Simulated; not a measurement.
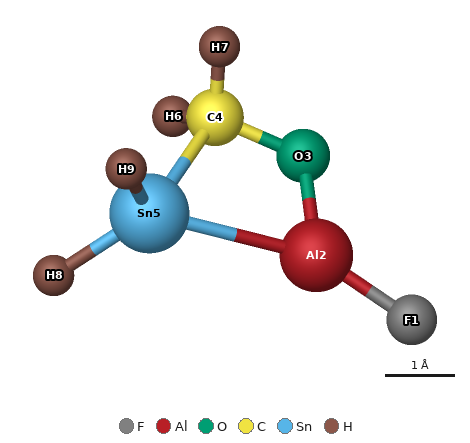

The input geometry (ball-and-stick view, seen at a tilt; atoms are numbered from 1 in the order of the input). Sticks mark near contacts.

# Geometry relaxation, with input and output: CH$_{4}$AlFOSn

- system: CH$_{4}$AlFOSn, SMILES [F][Al]1[O][CH2][SnH2]1
- method: RHF/def2-SVP

Figures and captions count atoms from 1; the log counts them from 0 in places.

## Log
```
The last accepted step is kept in [file] (removed where the run ends without a failure and the disk answers)
Engine: dft, aarch64-unknown-linux-gnu
Functional definition: HF
  exchange = exact_x
  correlation = 0
1196 factors; integrals over basis functions are off by at most 3.4e-4 eV
mean field evaluation 1: about -18215.4837 eV, gradient 4.4e1 eV
mean field evaluation 2: about -18215.5823 eV, gradient 4.4e1 eV
mean field evaluation 4: about -18220.1081 eV, gradient 3.4e0 eV
mean field evaluation 8: about -18220.1762 eV, gradient 9.2e-2 eV
mean field -18220.17626630 eV, -669.5791277073 hartree, gradient 3.3e-5 eV, S^2 0.000000; 0 other end points of the search recorded, 0 dependent functions left out
the calculation of the forces begins
reference -18220.17626630 eV, -669.5791277073 hartree; 31, 31 occupied and 75, 75 virtual orbitals, 1196 factors
relax step   1: F+E_penalty+E_count = -18220.17626630 eV  Δ(F+E_penalty+E_count) = +0.000e0 eV  max|allowed force component| = 1.033e0 eV/Å  Δτ_max = 0.0000 Å  (36 SCF iters, accepted)
these checks for a lower state are left out or cut short: starts, cluster_reference, orbital_swaps, neighbouring_geometries, increment
1196 factors; integrals over basis functions are off by at most 3.5e-4 eV
mean field evaluation 16: about -18220.2288 eV, gradient 8.2e-4 eV
mean field -18220.22875720 eV, -669.5810567126 hartree, gradient 6.2e-5 eV, S^2 0.000000; 0 other end points of the search recorded, 0 dependent functions left out
the calculation of the forces begins
reference -18220.22875720 eV, -669.5810567126 hartree; 31, 31 occupied and 75, 75 virtual orbitals, 1196 factors
relax step   2: F+E_penalty+E_count = -18220.22875720 eV  Δ(F+E_penalty+E_count) = -5.249e-2 eV  max|allowed force component| = 8.359e-1 eV/Å  Δτ_max = 0.0821 Å  (35 SCF iters, accepted)
these checks for a lower state are left out or cut short: starts, cluster_reference, orbital_swaps, neighbouring_geometries, increment
1196 factors; integrals over basis functions are off by at most 3.5e-4 eV
mean field -18220.25974908 eV, -669.5821956431 hartree, gradient 6.0e-5 eV, S^2 0.000000; 0 other end points of the search recorded, 0 dependent functions left out
the calculation of the forces begins
reference -18220.25974908 eV, -669.5821956431 hartree; 31, 31 occupied and 75, 75 virtual orbitals, 1196 factors
relax step   3: F+E_penalty+E_count = -18220.25974908 eV  Δ(F+E_penalty+E_count) = -3.099e-2 eV  max|allowed force component| = 2.656e-1 eV/Å  Δτ_max = 0.0391 Å  (36 SCF iters, accepted)
these checks for a lower state are left out or cut short: starts, cluster_reference, orbital_swaps, neighbouring_geometries, increment
1196 factors; integrals over basis functions are off by at most 3.5e-4 eV
mean field evaluation 32: about -18220.2607 eV, gradient 1.5e-5 eV
mean field -18220.26067803 eV, -669.5822297815 hartree, gradient 5.9e-5 eV, S^2 0.000000; 0 other end points of the search recorded, 0 dependent functions left out
the calculation of the forces begins
reference -18220.26067803 eV, -669.5822297815 hartree; 31, 31 occupied and 75, 75 virtual orbitals, 1196 factors
relax step   4: F+E_penalty+E_count = -18220.26067803 eV  Δ(F+E_penalty+E_count) = -9.290e-4 eV  max|allowed force component| = 1.426e-1 eV/Å  Δτ_max = 0.0293 Å  (34 SCF iters, accepted)
these checks for a lower state are left out or cut short: starts, cluster_reference, orbital_swaps, neighbouring_geometries, increment
1196 factors; integrals over basis functions are off by at most 3.5e-4 eV
mean field -18220.26375695 eV, -669.5823429295 hartree, gradient 5.9e-5 eV, S^2 0.000000; 0 other end points of the search recorded, 0 dependent functions left out
the calculation of the forces begins
reference -18220.26375695 eV, -669.5823429295 hartree; 31, 31 occupied and 75, 75 virtual orbitals, 1196 factors
relax step   5: F+E_penalty+E_count = -18220.26375695 eV  Δ(F+E_penalty+E_count) = -3.079e-3 eV  max|allowed force component| = 7.171e-2 eV/Å  Δτ_max = 0.0258 Å  (35 SCF iters, accepted)
these checks for a lower state are left out or cut short: starts, cluster_reference, orbital_swaps, neighbouring_geometries, increment
1196 factors; integrals over basis functions are off by at most 3.5e-4 eV
mean field -18220.26409298 eV, -669.5823552784 hartree, gradient 5.9e-5 eV, S^2 0.000000; 0 other end points of the search recorded, 0 dependent functions left out
the calculation of the forces begins
reference -18220.26409298 eV, -669.5823552784 hartree; 31, 31 occupied and 75, 75 virtual orbitals, 1196 factors
relax step   6: F+E_penalty+E_count = -18220.26409298 eV  Δ(F+E_penalty+E_count) = -3.360e-4 eV  max|allowed force component| = 2.658e-2 eV/Å  Δτ_max = 0.0120 Å  (37 SCF iters, accepted)
these checks for a lower state are left out or cut short: starts, cluster_reference, orbital_swaps, neighbouring_geometries, increment
1196 factors; integrals over basis functions are off by at most 3.5e-4 eV
mean field -18220.26411020 eV, -669.5823559112 hartree, gradient 2.6e-5 eV, S^2 0.000000; 0 other end points of the search recorded, 0 dependent functions left out
the calculation of the forces begins
reference -18220.26411020 eV, -669.5823559112 hartree; 31, 31 occupied and 75, 75 virtual orbitals, 1196 factors
relax step   7: F+E_penalty+E_count = -18220.26411020 eV  Δ(F+E_penalty+E_count) = -1.722e-5 eV  max|allowed force component| = 1.647e-2 eV/Å  Δτ_max = 0.0014 Å  (28 SCF iters, accepted)
these checks for a lower state are left out or cut short: starts, cluster_reference, orbital_swaps, neighbouring_geometries, increment
1196 factors; integrals over basis functions are off by at most 3.5e-4 eV
mean field -18220.26412371 eV, -669.5823564077 hartree, gradient 1.3e-5 eV, S^2 0.000000; 0 other end points of the search recorded, 0 dependent functions left out
the calculation of the forces begins
reference -18220.26412371 eV, -669.5823564077 hartree; 31, 31 occupied and 75, 75 virtual orbitals, 1196 factors
relax step   8: F+E_penalty+E_count = -18220.26412371 eV  Δ(F+E_penalty+E_count) = -1.351e-5 eV  max|allowed force component| = 6.800e-3 eV/Å  Δτ_max = 0.0010 Å  (28 SCF iters, accepted)
these checks for a lower state are left out or cut short: starts, cluster_reference, orbital_swaps, neighbouring_geometries, increment
1196 factors; integrals over basis functions are off by at most 3.5e-4 eV
mean field -18220.26412507 eV, -669.5823564576 hartree, gradient 5.3e-5 eV, S^2 0.000000; 0 other end points of the search recorded, 0 dependent functions left out
the calculation of the forces begins
reference -18220.26412507 eV, -669.5823564576 hartree; 31, 31 occupied and 75, 75 virtual orbitals, 1196 factors
relax step   9: F+E_penalty+E_count = -18220.26412507 eV  Δ(F+E_penalty+E_count) = -1.358e-6 eV  max|allowed force component| = 1.732e-3 eV/Å  Δτ_max = 0.0003 Å  (23 SCF iters, accepted)
1196 factors; integrals over basis functions are off by at most 3.5e-4 eV
mean field evaluation 64: about -18220.1253 eV, gradient 6.5e-1 eV
```

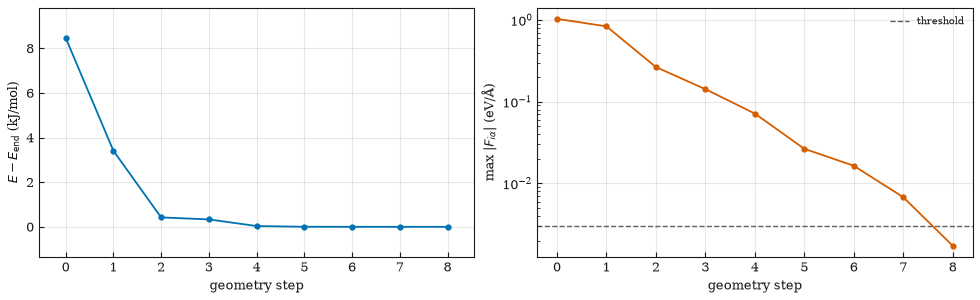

Progress of the relaxation, step by step (the first geometry is step 0 here and step 1 in the log).

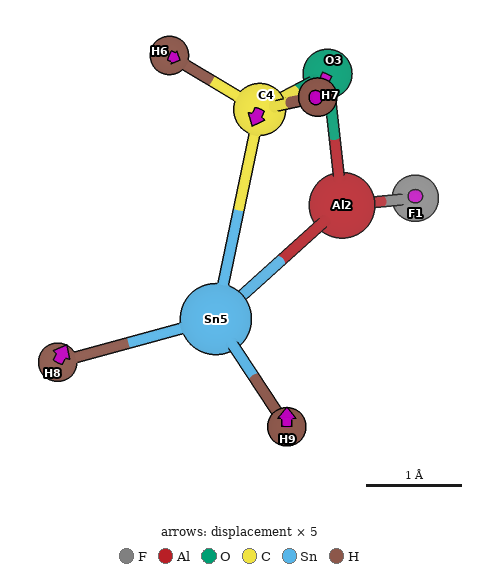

The starting structure with the displacements as pink arrows, magnified 5 times (ball-and-stick view, seen at a tilt). The two geometries are laid on each other by the best rigid fit. Over 8 geometry steps the energy falls by 8.48 kJ/mol. Largest force component: 1 eV/Å at the start, 0.0017 eV/Å at the end. O3 moves most after the best rigid fit: 0.062 Å. Largest moves by element: O 0.062 Å, H 0.045 Å, C 0.042 Å, F 0.029 Å, Sn 0.016 Å, Al 0.015 Å. Among the contacts that change: Al2–O3 1.756 → 1.709 Å, C4–Sn5 2.277 → 2.241 Å, F1–Al2 1.674 → 1.643 Å, Sn5–H8 1.734 → 1.709 Å. Among the angles that change: Al2–O3–C4 109.6° → 112.4°, Sn5–C4–H6 109.6° → 112.3°. (Atoms are counted from 1 in the order of the input.)

```
mean field -18220.26412507 eV, -669.5823564576 hartree, gradient 5.3e-5 eV, S^2 0.000000; 1 other end points of the search recorded, 0 dependent functions left out
the calculation of the forces begins
reference -18220.26412507 eV, -669.5823564576 hartree; 31, 31 occupied and 75, 75 virtual orbitals, 1196 factors
Total energy: -18220.26412507 eV, -669.5823564576 hartree
Atom 0 at     0.985068    -3.075942    -1.075830 Å, force    -0.000057    -0.000105     0.000159 eV/Å
Atom 1 at     0.505088    -1.602655    -0.528615 Å, force     0.000094     0.000079    -0.000232 eV/Å
Atom 2 at     0.576637    -0.152853    -1.431205 Å, force    -0.000551     0.000329     0.001247 eV/Å
Atom 3 at     0.095799     0.957532    -0.703314 Å, force     0.000485     0.000253    -0.001732 eV/Å
Atom 4 at    -0.475027     0.041298     1.260033 Å, force     0.000135    -0.000651     0.000314 eV/Å
Atom 5 at    -0.756280     1.410429    -1.211561 Å, force    -0.000243    -0.000008     0.000137 eV/Å
Atom 6 at     0.874799     1.713257    -0.596046 Å, force     0.000091     0.000021     0.000343 eV/Å
Atom 7 at    -2.137127     0.094076     1.652386 Å, force     0.000290     0.000093    -0.000067 eV/Å
Atom 8 at     0.419443     0.568559     2.616952 Å, force    -0.000245    -0.000010    -0.000169 eV/Å
Dipole moment:    -0.188292     0.225241     0.388021 e Å
```

## Trajectory as extended XYZ (Å, eV, eV/Å), 9 frames, from step=1 to step=9
```
9
Properties=species:S:1:pos:R:3:forces:R:3 step=1 energy=-18220.17627
F     0.9799   -3.1039   -1.0742   -0.2650   0.8296   0.3300
Al    0.5028   -1.6009   -0.5138    0.3587  -0.1113  -0.9270
O     0.6045   -0.1417   -1.4851   -0.3231  -0.4016   1.0328
C     0.1119    0.9575   -0.7420   -0.1047   0.4630   0.0313
Sn   -0.4786    0.0563    1.2636   -0.0399   0.0622   0.0855
H    -0.7805    1.4139   -1.2223    0.6797  -0.2744   0.1806
H     0.8904    1.7360   -0.5900   -0.4974  -0.5074  -0.2606
H    -2.1603    0.0773    1.6868    0.3540   0.0185  -0.1404
H     0.4183    0.5590    2.6599   -0.1623  -0.0785  -0.3323
9
Properties=species:S:1:pos:R:3:forces:R:3 step=2 energy=-18220.22876
F     0.9863   -3.0866   -1.0785   -0.1879   0.4670   0.2442
Al    0.4885   -1.6152   -0.4920    0.3444   0.0437  -0.8359
O     0.5747   -0.1422   -1.4107    0.0299  -0.7335   0.2201
C     0.0878    0.9636   -0.6874    0.0491   0.2287  -0.2060
Sn   -0.4717    0.0328    1.2592   -0.0207   0.1597  -0.0897
H    -0.7593    1.4206   -1.2132    0.0831  -0.0970   0.1705
H     0.8670    1.7286   -0.5902   -0.1223  -0.1250   0.0685
H    -2.1210    0.0886    1.6156   -0.2870  -0.0058   0.1461
H     0.4362    0.5636    2.5802    0.1114   0.0622   0.2822
9
Properties=species:S:1:pos:R:3:forces:R:3 step=3 energy=-18220.25975
F     0.9864   -3.0744   -1.0895   -0.0753   0.2218   0.1329
Al    0.5079   -1.6022   -0.5138    0.0812  -0.1578  -0.2656
O     0.5755   -0.1544   -1.4322    0.0026  -0.1591   0.1337
C     0.0980    0.9512   -0.7001   -0.0431   0.2191  -0.1313
Sn   -0.4793    0.0489    1.2611    0.0667  -0.0724  -0.0389
H    -0.7562    1.4085   -1.2060    0.0425  -0.0439   0.0310
H     0.8755    1.7123   -0.6000   -0.0294  -0.0544   0.0347
H    -2.1347    0.0959    1.6515   -0.0958   0.0062   0.0147
H     0.4154    0.5679    2.6118    0.0507   0.0405   0.0889
9
Properties=species:S:1:pos:R:3:forces:R:3 step=4 energy=-18220.26068
F     0.9932   -3.0688   -1.0854   -0.0606   0.0428   0.0393
Al    0.4844   -1.6053   -0.5309    0.1426  -0.0804  -0.0124
O     0.5894   -0.1551   -1.4295   -0.0807   0.0200   0.0291
C     0.0939    0.9510   -0.7075    0.0692   0.1089   0.0267
Sn   -0.4734    0.0482    1.2642   -0.0711  -0.0592  -0.0384
H    -0.7525    1.4046   -1.2257   -0.0072  -0.0276   0.0305
H     0.8673    1.7108   -0.5852    0.0056  -0.0122  -0.0451
H    -2.1353    0.0966    1.6593    0.0000   0.0134   0.0073
H     0.4214    0.5718    2.6235    0.0022  -0.0058  -0.0368
9
Properties=species:S:1:pos:R:3:forces:R:3 step=5 energy=-18220.26376
F     0.9830   -3.0813   -1.0653   -0.0049   0.0390  -0.0096
Al    0.5053   -1.6012   -0.5318   -0.0016  -0.0378   0.0298
O     0.5772   -0.1513   -1.4329   -0.0162   0.0717   0.0058
C     0.0953    0.9607   -0.7038    0.0099  -0.0420  -0.0070
Sn   -0.4747    0.0413    1.2580    0.0053  -0.0190  -0.0078
H    -0.7568    1.4146   -1.2110    0.0012  -0.0157  -0.0119
H     0.8731    1.7173   -0.5951    0.0130  -0.0133  -0.0091
H    -2.1364    0.0900    1.6503   -0.0051   0.0081   0.0040
H     0.4224    0.5636    2.6145   -0.0016   0.0090   0.0058
9
Properties=species:S:1:pos:R:3:forces:R:3 step=6 energy=-18220.26409
F     0.9855   -3.0767   -1.0761   -0.0006   0.0036  -0.0007
Al    0.5053   -1.6034   -0.5289   -0.0044   0.0073   0.0085
O     0.5764   -0.1528   -1.4305    0.0103  -0.0183  -0.0183
C     0.0959    0.9572   -0.7036   -0.0131   0.0266   0.0213
Sn   -0.4753    0.0414    1.2605    0.0054  -0.0021  -0.0136
H    -0.7563    1.4110   -1.2113    0.0026  -0.0080  -0.0004
H     0.8743    1.7138   -0.5959    0.0012  -0.0082  -0.0012
H    -2.1376    0.0945    1.6519    0.0003  -0.0004   0.0026
H     0.4201    0.5687    2.6167   -0.0019  -0.0005   0.0019
9
Properties=species:S:1:pos:R:3:forces:R:3 step=7 energy=-18220.26411
F     0.9850   -3.0757   -1.0756   -0.0012   0.0031   0.0016
Al    0.5050   -1.6021   -0.5287    0.0029  -0.0104  -0.0026
O     0.5766   -0.1526   -1.4312   -0.0019   0.0023   0.0038
C     0.0956    0.9578   -0.7030    0.0065  -0.0018  -0.0165
Sn   -0.4750    0.0409    1.2601   -0.0027   0.0045   0.0050
H    -0.7564    1.4101   -1.2123    0.0050   0.0031   0.0088
H     0.8754    1.7131   -0.5965   -0.0102   0.0002   0.0032
H    -2.1372    0.0940    1.6528    0.0022  -0.0003  -0.0013
H     0.4193    0.5683    2.6172   -0.0006  -0.0007  -0.0021
9
Properties=species:S:1:pos:R:3:forces:R:3 step=8 energy=-18220.26412
F     0.9850   -3.0761   -1.0756    0.0003  -0.0004  -0.0007
Al    0.5051   -1.6027   -0.5287   -0.0007  -0.0007   0.0025
O     0.5767   -0.1529   -1.4311    0.0007   0.0032  -0.0036
C     0.0958    0.9576   -0.7035   -0.0020  -0.0030   0.0068
Sn   -0.4750    0.0412    1.2600    0.0008   0.0010  -0.0024
H    -0.7564    1.4105   -1.2115   -0.0003  -0.0003  -0.0023
H     0.8747    1.7134   -0.5959    0.0019   0.0002  -0.0015
H    -2.1370    0.0941    1.6523   -0.0011  -0.0002   0.0004
H     0.4194    0.5685    2.6168    0.0004   0.0002   0.0009
9
Properties=species:S:1:pos:R:3:forces:R:3 step=9 energy=-18220.26413
F     0.9851   -3.0759   -1.0758   -0.0001  -0.0001   0.0002
Al    0.5051   -1.6027   -0.5286    0.0001   0.0001  -0.0002
O     0.5766   -0.1529   -1.4312   -0.0006   0.0003   0.0012
C     0.0958    0.9575   -0.7033    0.0005   0.0003  -0.0017
Sn   -0.4750    0.0413    1.2600    0.0001  -0.0007   0.0003
H    -0.7563    1.4104   -1.2116   -0.0002   0.0000   0.0001
H     0.8748    1.7133   -0.5960    0.0001   0.0000   0.0003
H    -2.1371    0.0941    1.6524    0.0003   0.0001  -0.0001
H     0.4194    0.5686    2.6170   -0.0002   0.0000  -0.0002
```

This output came from the following input.

## Input file
```yaml
crystal:
  periodic: [false, false, false]
  atoms:
    - { symbol: F, position_ang: [0.979913, -3.10386, -1.0742] }
    - { symbol: Al, position_ang: [0.502789, -1.600858, -0.513785] }
    - { symbol: O, position_ang: [0.604495, -0.141736, -1.485103] }
    - { symbol: C, position_ang: [0.111888, 0.957466, -0.742047] }
    - { symbol: Sn, position_ang: [-0.478615, 0.056336, 1.263597] }
    - { symbol: H, position_ang: [-0.780547, 1.413922, -1.222284] }
    - { symbol: H, position_ang: [0.890426, 1.736038, -0.59002] }
    - { symbol: H, position_ang: [-2.160271, 0.077345, 1.686792] }
    - { symbol: H, position_ang: [0.418322, 0.559048, 2.65985] }
basis:
  gaussian: { orbitals: def2-SVP }
hamiltonian:
  xc: hf
output:
  forces: true
relax:
  f_tol: 0.003
  max_steps: 120
```

Command:
```bash
dft run input.yaml --threads 1 --pin off --max-ram 2560MiB --backend cpu --events-out ev --progress --plain --runs-dir out
```

## Key numbers

- outcome: converged
- total energy: −18220.2641 eV
- mean-field energy: −18220.2641 eV
- largest force (length of the vector) at the end: 0.002 eV/Å
- hardware: 1 thread of Arm Neoverse V2, 24 GiB of memory available, shared host
- wall time: 30 s
- peak memory: 0.23 GiB
